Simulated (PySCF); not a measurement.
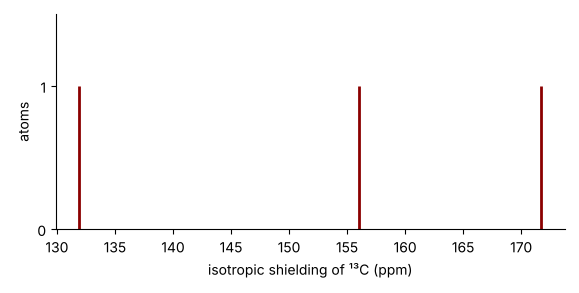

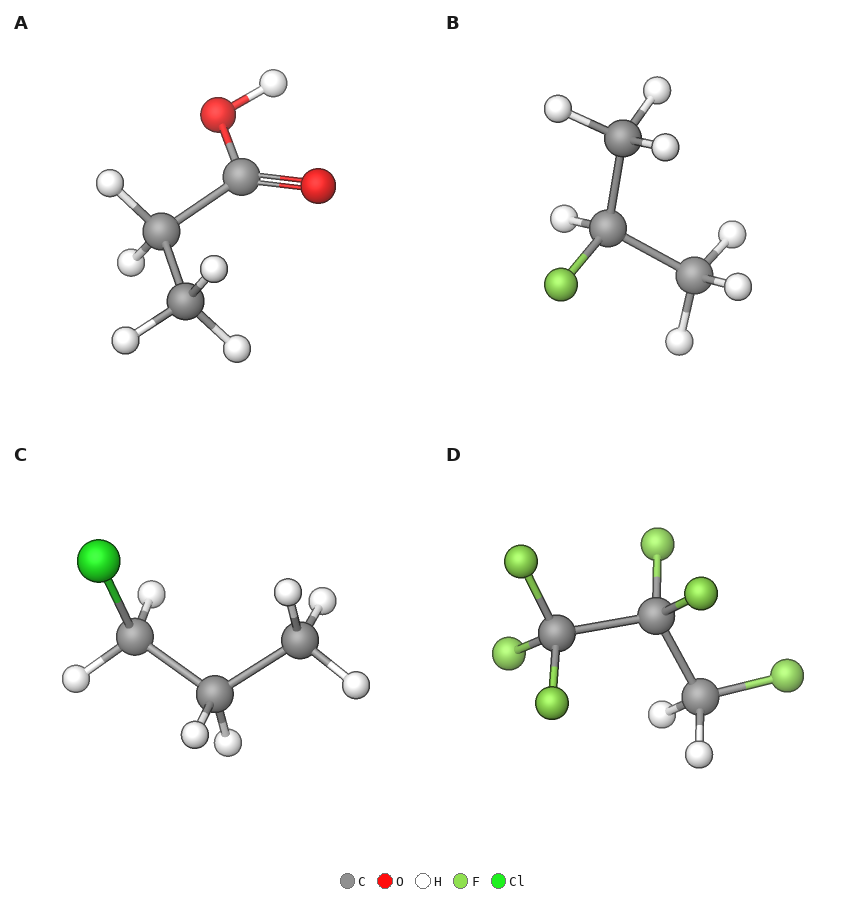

The sticks are computed shieldings of one of the molecules, for one fixed geometry (PBE0-D3(BJ)/def2-SVP) with near-equal lines merged to their mean. Low shielding means a high chemical shift. Method: GIAO PBE0/pcSseg-1 NMR shielding, non-relativistic, gas phase (PySCF 2.14.0).

**Which molecule gives this pattern?**

C, `CCCCl`. Its 3 C atoms give lines at 131.9, 156.0, 171.8 ppm.

Cost: 4 timed runs behind this (PBE0/pcSseg-1 NMR shielding; inputs of 11 atoms) took 6.9 to 22 s of wall time each, on one thread of Intel Xeon at 2.3 GHz (where recorded). Some hosts were shared with other jobs, which can slow a run.
